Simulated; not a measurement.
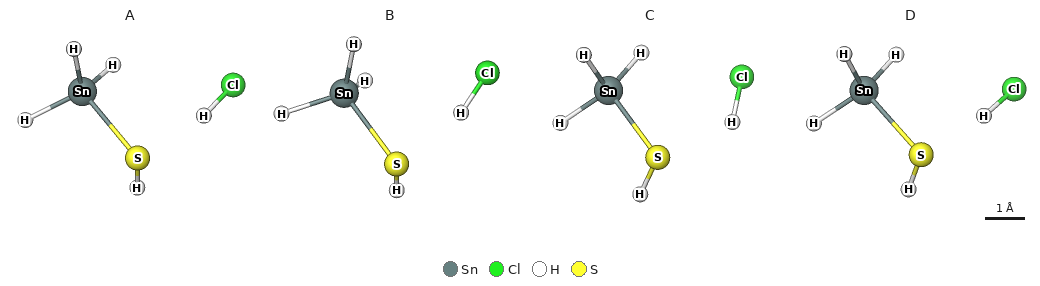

4 geometries from one relaxation of SnH₅SCl, in shuffled order. The picture is a ball-and-stick view, seen at a tilt.

The run was meant to prepare an end point of a later path (reaction) calculation, from a guessed geometry; whether the relaxed structure still is that end point isn't judged here.

Level of theory: RKS PBE-D4/def2-SVP. Set-up: no spin polarisation; force threshold 0.03 eV/Å; at most 50 steps.

Q: Put them in the order of the run, from the start to the converged end.

A: C, D, A, B. They are steps 0, 4, 9, 18, at +0.226 eV, +0.055 eV, +0.025 eV relative to the last. After 17 accepted moves (18 points after the start) the energy has fallen by 0.226 eV. Largest force component: 0.82 eV/Å at the start, 0.016 eV/Å at the end. The line search rejected the trial step at point 12 of the run, counted from 0. The forces were under the threshold at step 7 (counted from 0), but the run went on from there. The largest move after the best rigid fit is that of an H atom, 1.04 Å. Largest moves by element: H 1.04 Å, Cl 0.70 Å, S 0.36 Å, Sn 0.17 Å. Near-neighbour distances that change, for instance: S–Sn 2.450 → 2.482 Å, Cl–H 1.343 → 1.330 Å, H–Sn 1.729 → 1.718 Å. Bond angles that change, for instance: H–Sn–S 116.3° → 108.0°, H–Sn–H 111.0° → 114.1°, H–Sn–S 104.6° → 107.1°. Among other motions, groups turn about S–Sn by about 60°.

Limits of the set-up: the start holds two separate molecules, 2.6 Å apart at their closest, whose relative position is a soft coordinate.

Timing: the PBE-D4/def2-SVP relaxation behind this (8 atoms in its input) needed 28 s (wall time) on 2 threads of Arm Neoverse V1, with a peak memory of 0.13 GiB. Command: `dft run input.yaml --threads 2 --pin off --max-ram 3072MiB --backend cpu --events-out ev --progress --plain --runs-dir out`. The host was shared, and the program was a development build.
